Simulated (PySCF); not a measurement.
# C₇H₁₈AlN: what the fields show

```yaml
atoms:
  - { symbol: C, position_ang: [2.8912, 0.6882, 0.0031] }
  - { symbol: C, position_ang: [1.8922, -0.2224, 0.7091] }
  - { symbol: N, position_ang: [0.6358, -0.4643, 0.0044] }
  - { symbol: C, position_ang: [0.8435, -1.1044, -1.2850] }
  - { symbol: C, position_ang: [-0.1758, 0.7448, -0.1217] }
  - { symbol: C, position_ang: [-1.6073, 0.4012, -0.5486] }
  - { symbol: C, position_ang: [-2.4640, 1.6665, -0.5360] }
  - { symbol: C, position_ang: [-2.1540, -0.6940, 0.3863] }
  - { symbol: Al, position_ang: [-0.5741, -1.7185, 1.1177] }
  - { symbol: H, position_ang: [3.7874, 0.7737, 0.6119] }
  - { symbol: H, position_ang: [3.1782, 0.2859, -0.9651] }
  - { symbol: H, position_ang: [2.4834, 1.6861, -0.1376] }
  - { symbol: H, position_ang: [2.3450, -1.2031, 0.8891] }
  - { symbol: H, position_ang: [1.6366, 0.1988, 1.6853] }
  - { symbol: H, position_ang: [-0.0781, -1.6131, -1.5738] }
  - { symbol: H, position_ang: [1.1203, -0.3878, -2.0633] }
  - { symbol: H, position_ang: [1.6213, -1.8603, -1.1910] }
  - { symbol: H, position_ang: [0.2756, 1.4568, -0.8254] }
  - { symbol: H, position_ang: [-0.2211, 1.2063, 0.8695] }
  - { symbol: H, position_ang: [-1.5846, 0.0261, -1.5769] }
  - { symbol: H, position_ang: [-2.4911, 2.0974, 0.4631] }
  - { symbol: H, position_ang: [-2.0678, 2.4140, -1.2226] }
  - { symbol: H, position_ang: [-3.4830, 1.4336, -0.8358] }
  - { symbol: H, position_ang: [-3.0102, -1.1762, -0.1003] }
  - { symbol: H, position_ang: [-2.5907, -0.1837, 1.2637] }
  - { symbol: H, position_ang: [-0.0822, -3.1115, 0.6152] }
  - { symbol: H, position_ang: [-0.1464, -1.3136, 2.5701] }
```

Geometry: GFN2-xTB.

The calculation used PySCF 2.14.0, PBE0/pcSseg-1, SCF density, gas phase, non-relativistic.

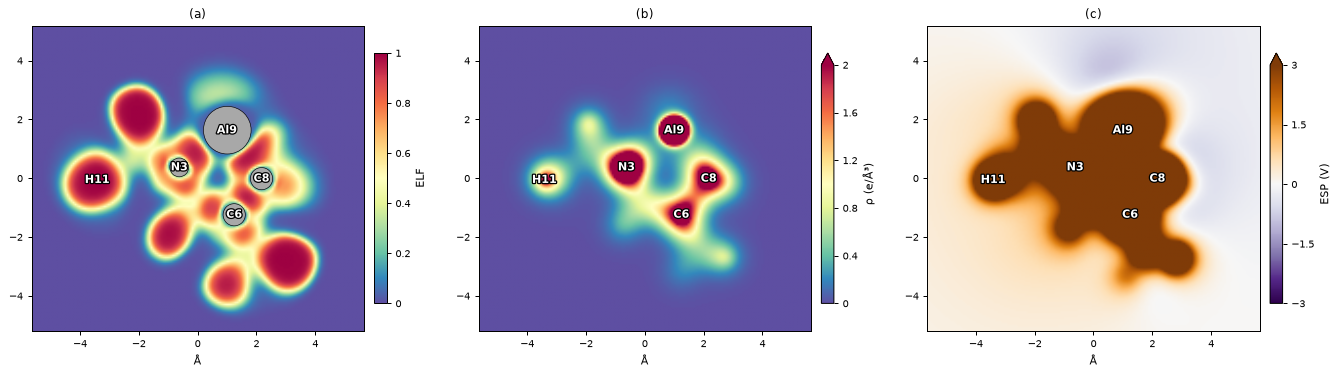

Figure 1. (a) ELF; (b) electron density; (c) molecular electrostatic potential on the plane of atoms N3, Al9 and C8. Grey discs cover the atomic cores in the ELF map.

Read the bonding off the picture.

Atoms in the plane: N, C, Al and H.
C–C (1.54 Å): ρ is about 1.6 e/Å³ halfway; the ELF peaks at about 0.95 between the atoms; localised, covalent bonding.
C–Al (2.02 Å): ρ at the midpoint is about 0.65 e/Å³; the ELF peaks at about 0.95 between the atoms, as expected for a shared but strongly polarised pair.
Al–N (2.07 Å): ρ at the midpoint is about 0.49 e/Å³; the ELF peaks at about 0.95 in the valence shell of N, 0.7 Å from its nucleus, and is about 0.75 at the midpoint.
In this plane, outside the dense part of the molecule, the potential is most negative (−0.9 V) near H26, which lies off the plane.

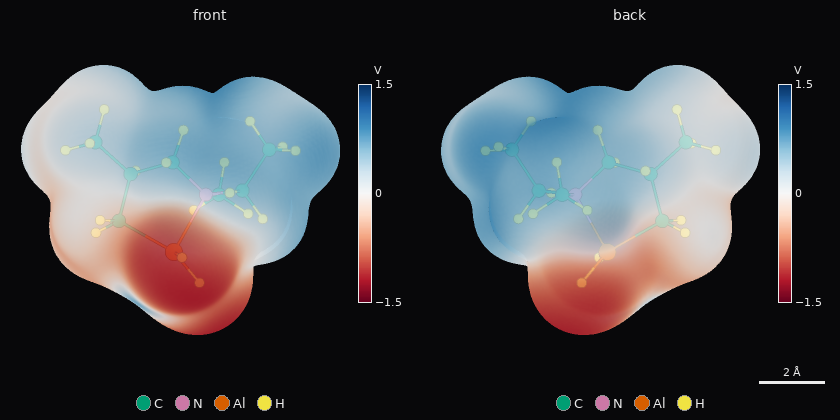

Figure 2. The molecular electrostatic potential painted on the density surface at 0.001 e/bohr³, seen from the front and from behind; red is negative and blue positive.

Where is the surface potential most negative and most positive?

The most negative region (about −1.2 V) lies over H26 and H27, the most positive (about +0.9 V) over H11, H16 and H17.

How polar is the molecule by this calculation?

Its dipole moment is 4.30 D.

The PBE0/pcSseg-1 NMR shielding run behind this (27 atoms in its input) took 80 s on one thread of Arm Neoverse V1, with a peak memory of 1.2 GiB. The host was shared with other jobs, which can slow a run.
